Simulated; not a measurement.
# TiAs2: one candidate structure

Aim: relax TiAs2 from this start, Fe2P type (P-62m, No. 189), and see where it ends.

Method: DFT PBE, scalar-relativistic, plane waves, PAW.

**1. Starting point**

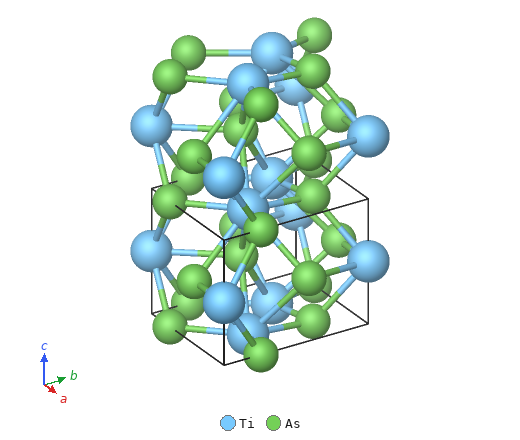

The starting structure, seen slightly off an axis (titanium blue, arsenic green). 1×1×2 cells are drawn. Atoms on the faces are drawn again on the opposite ones.

Structure file:

```cif
data_structure
_symmetry_space_group_name_H-M 'P-62m'
_symmetry_Int_Tables_number 189
_cell_length_a 6.5989
_cell_length_b 6.5989
_cell_length_c 3.8592
_cell_angle_alpha 90.000
_cell_angle_beta 90.000
_cell_angle_gamma 120.000
_cell_volume 145.53
loop_
_atom_site_label
_atom_site_type_symbol
_atom_site_symmetry_multiplicity
_atom_site_Wyckoff_symbol
_atom_site_fract_x
_atom_site_fract_y
_atom_site_fract_z
_atom_site_occupancy
Ti1 Ti 2 c 0.33333 0.66667 0.00000 1
Ti2 Ti 1 b 0.00000 0.00000 0.50000 1
As1 As 3 f 0.25601 0.00000 0.00000 1
As2 As 3 g 0.58901 0.00000 0.50000 1
```

**2. A first look at the start**

input.yaml

```yaml
crystal:
  lattice:
    - [6.5988645062, 0.0, 0.0]
    - [-3.2994322531, 5.7147842985, 0.0]
    - [0.0, 0.0, 3.8591627492]
  atoms:
    - { symbol: Ti, position: [0.3333333333, 0.6666666667, 0.0] }
    - { symbol: Ti, position: [0.6666666667, 0.3333333333, 0.0] }
    - { symbol: Ti, position: [0.0, 0.0, 0.5] }
    - { symbol: As, position: [0.256005, 0.0, 0.0] }
    - { symbol: As, position: [0.743995, 0.743995, 0.0] }
    - { symbol: As, position: [0.0, 0.256005, 0.0] }
    - { symbol: As, position: [0.589005, 0.0, 0.5] }
    - { symbol: As, position: [0.410995, 0.410995, 0.5] }
    - { symbol: As, position: [0.0, 0.589005, 0.5] }
basis:
  ecutwfc: 420
kpoints:
  mp_grid: { grid: [3, 3, 6] }
hamiltonian:
  xc: pbe
scf:
  occupations: { method: gaussian, width: 0.1 }
  lower_state_search: "off"
output:
  forces: true
  stress: true
  eigenvalues: true
```

The run is started by

```bash
$ dft run input.yaml --threads 1 --pin off --max-ram 2560MiB --backend cpu --events-out ev --progress --plain --runs-dir out
```

Log, shortened:

```text
Warning: RAYON_NUM_THREADS=1 ignored (pool sized by the plan → 1); use --threads N
[...]
Pseudopotentials: kind: paw
Pseudopotential: Ti, paw, valence charge 12, recommended cutoff 420 eV (normal), Ti.paw
Pseudopotential: As, paw, valence charge 15, recommended cutoff 420 eV (normal), As.paw
Functional definition: PBE
[...]
Crystal: 9 atoms, lattice volume = 145.533 Å³
Basis set: ecut = 420 eV, 2809 PW (Γ), exchange–correlation on 90×90×54 points (8 copies of the dense FFT grid, shifted against one another)
Bands: 76, of which v1, the nominal top of the filled ones, is band 63 counted from 1 (62 counted from 0)
Symmetry: 12 space group operations
Space group: P-62m (ITA 189), of the structure as read, at distance tolerance 5.3e-5 Å
[...]
Entropy (-TS):   -0.038064 eV (-4.229 meV/atom)
Fermi energy:    14.760910 eV
[...]
--- Forces (eV/Å), atoms counted from 1 ---
  atom   1  Ti     0.00000000    -0.00000000     0.00000000
  atom   2  Ti    -0.00000000     0.00000000     0.00000000
  atom   3  Ti    -0.00000000     0.00000000     0.00000000
  atom   4  As     0.17492463    -0.00000000     0.00000000
  atom   5  As    -0.08746231    -0.15148917     0.00000000
  atom   6  As    -0.08746231     0.15148917     0.00000000
  atom   7  As     0.41498972     0.00000000     0.00000000
  atom   8  As    -0.20749486    -0.35939164     0.00000000
[...]
--- Stress (GPa, compression-positive) ---
       19.694564       0.000000       0.000000
        0.000000      19.694564       0.000000
        0.000000       0.000000      -1.216452
  P = ⅓ Tr σ = 12.7242 GPa (127.242 kbar)
--- Band table (eV; the first three rows and the last of 12) ---
[...]
```

It took 15 s on 1 thread of Arm Neoverse V1, shared host; peak memory 0.41 GiB.

From the probe: pressure 12.7 GPa, largest force 0.41 eV/Å, gap on this mesh none (metal). With stress or forces this large, a rough relaxation on a coarse mesh goes ahead of the careful one.

(Continued in part 2 of 4.)
